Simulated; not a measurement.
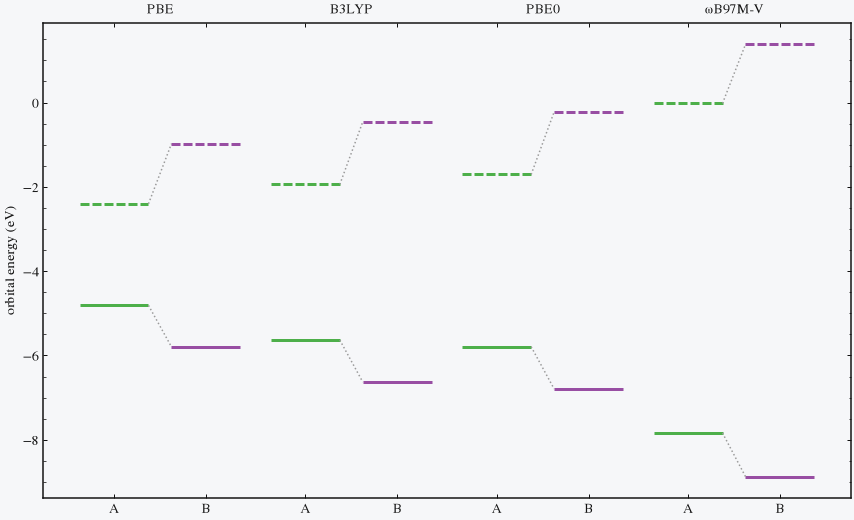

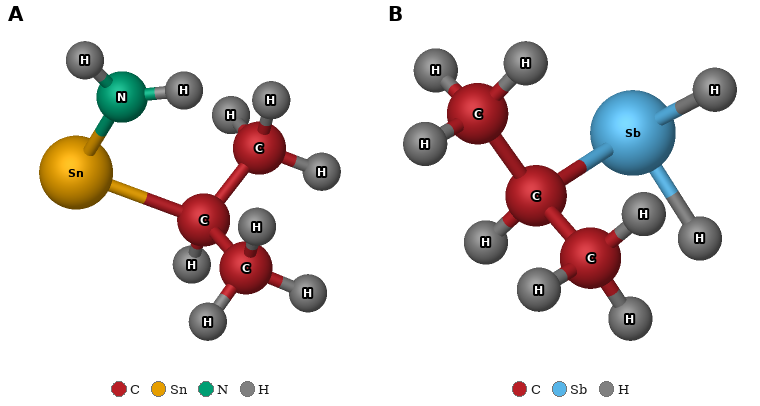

One change: A, C₃H₉NSn (SMILES C[CH](C)[Sn][NH2]), becomes B, C₃H₉Sb (SMILES C[CH](C)[SbH2]). SnNH₂ (bound through Sn) on C is replaced by SbH₂. HOMO (solid) and LUMO (dashed) computed in def2-TZVPP at PBE0-D4/def2-TZVP geometries, both minima by their frequencies, gas phase. Empty levels above zero depend strongly on the basis.

What does the change do to HOMO and LUMO?

PBE: the HOMO falls by 0.98 eV, the LUMO rises by 1.42 eV, and the separation goes from 2.41 to 4.82 eV. B3LYP: the HOMO falls by 1.00 eV, the LUMO rises by 1.49 eV, and the separation goes from 3.69 to 6.18 eV. PBE0: the HOMO falls by 1.00 eV, the LUMO rises by 1.48 eV, and the separation goes from 4.09 to 6.57 eV. ωB97M-V: the HOMO falls by 1.03 eV, the LUMO rises by 1.40 eV, and the separation goes from 7.82 to 10.25 eV.

Do the functionals agree on the effect?

They agree on the direction for both levels; the HOMO shift lies between −1.03 and −0.98 eV and the LUMO shift between 1.40 and 1.49 eV, while the separations themselves differ by up to 5.4 eV between functionals.

Note: core potentials past krypton; spin-orbit coupling is left out, and with Sn and Sb it can shift these values; one conformer of each flexible molecule.
